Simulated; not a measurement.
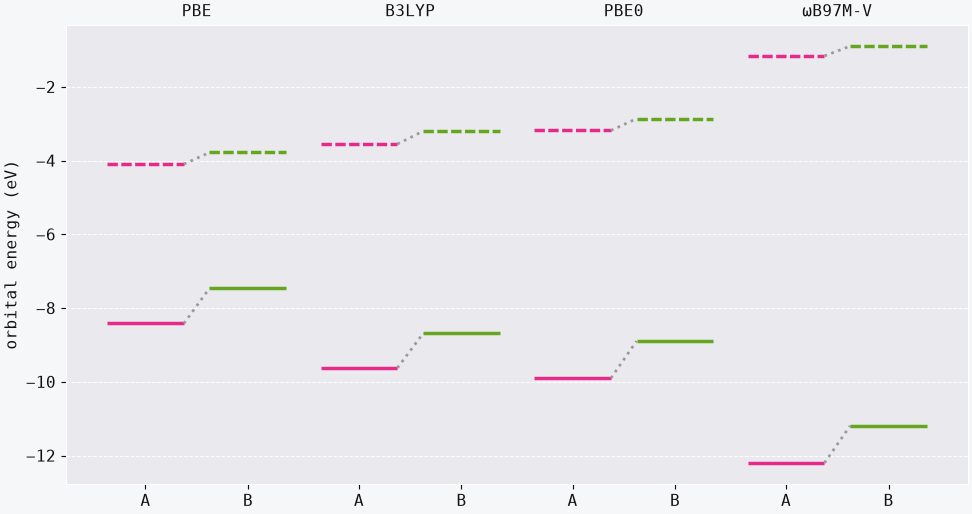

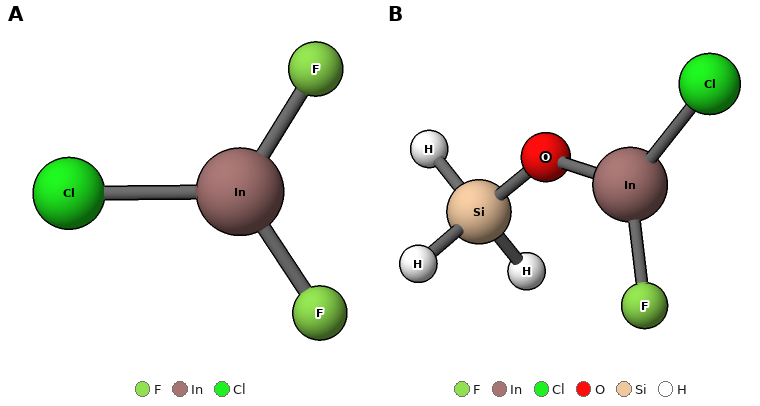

One change: A, InClF₂ (SMILES [F][In]([F])[Cl]), becomes B, InSiH₃OClF (SMILES [F][In]([Cl])[O][SiH3]). F on In is replaced by SiH₃O (bound through O). HOMO (solid) and LUMO (dashed) computed in def2-TZVPP at PBE0-D4/def2-TZVP geometries, both minima by their frequencies, gas phase.

Question: What does the change do to HOMO and LUMO?

Answer: PBE: the HOMO rises by 0.96 eV, the LUMO rises by 0.32 eV, and the separation goes from 4.32 to 3.68 eV. B3LYP: the HOMO rises by 0.93 eV, the LUMO rises by 0.35 eV, and the separation goes from 6.07 to 5.49 eV. PBE0: the HOMO rises by 1.01 eV, the LUMO rises by 0.32 eV, and the separation goes from 6.72 to 6.03 eV. ωB97M-V: the HOMO rises by 1.01 eV, the LUMO rises by 0.27 eV, and the separation goes from 11.04 to 10.30 eV.

Question: Do the functionals agree on the effect?

Answer: They agree on the direction for both levels; the HOMO shift lies between 0.93 and 1.01 eV and the LUMO shift between 0.27 and 0.35 eV, while the separations themselves differ by up to 6.7 eV between functionals.

Caveats: core potentials past krypton; spin-orbit coupling is left out, and with In it can shift these values; one conformer of each flexible molecule.
